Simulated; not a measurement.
# Electron bands of tetragonal SnO monolayer in an electric field

Tetragonal SnO monolayer, a = 3.822 Å in the plane. A PBE calculation by the program (a plane-wave cutoff of 420 eV and 12 × 12 × 1 k-points). The field stands at right angles to the layer. Each panel has its zero at its own valence-band top.

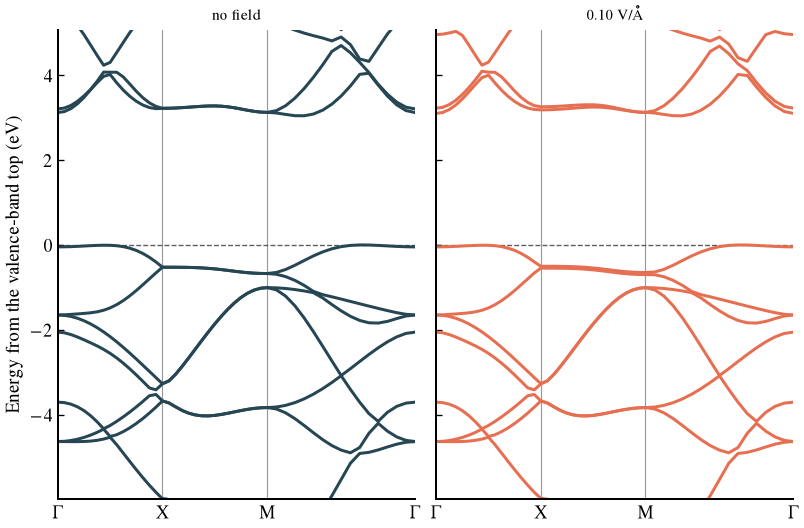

| field | gap on the path (eV) | smallest vertical gap (eV) | valence top | conduction bottom |
| --- | --- | --- | --- | --- |
| no field | 3.05 | 3.17 | between Γ and M (about 38 % of the way from Γ) | between M and Γ (about 25 % of the way from M) |
| 0.10 V/Å | 3.04 | 3.15 | between Γ and M (about 38 % of the way from Γ) | between M and Γ (about 25 % of the way from M) |

The gap on this path changes by less than 0.01 eV. PBE as a rule gives too small a gap, so the measured one is probably larger. Spin–orbit coupling is left out.

What the underlying runs cost (PBE-D3(BJ), SnO, 4 atoms, k-mesh 12×12×1, cutoff 420 eV), all on 2 threads of Intel Xeon at 2.50GHz (Skylake/Cascade Lake), shared host:

| run | wall time |
| --- | --- |
| SCF, bands and DOS | 41 s |
| SCF and bands | 40 s |
